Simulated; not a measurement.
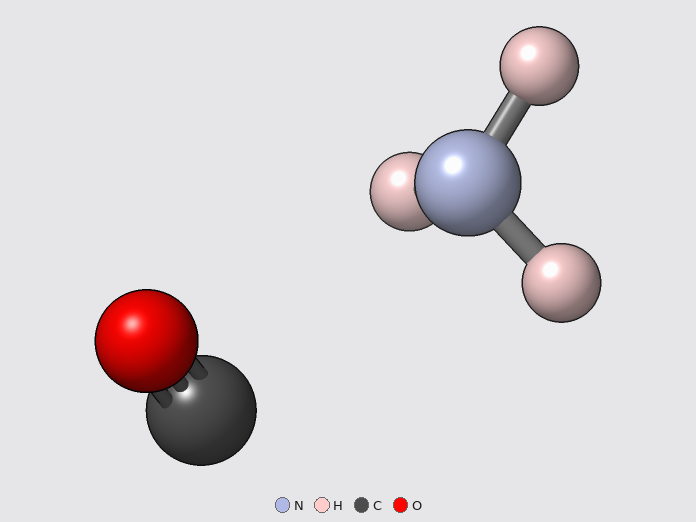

Ball-and-stick drawing of a structure. Multiple sticks mark multiple bonds (one Kekulé form).

The computed structure is the end point of a PBE-D4/def2-SVP optimisation. No frequency run is at hand to confirm it as a minimum.

Description:

It has 6 atoms: 1 carbon, 3 hydrogen, 1 nitrogen and 1 oxygen (CH3NO). Its SMILES string is `N.[C-]#[O+]`. Judged by distances it falls into 2 fragments: NH3, CO. It has no ring. Coordination: 1 N trigonal pyramidal.

Run time: the calculation behind this (6 atoms in its input) needed 9.5 s of wall time on 2 threads of Arm Neoverse V2. The host was shared with other jobs. The program was a development build.
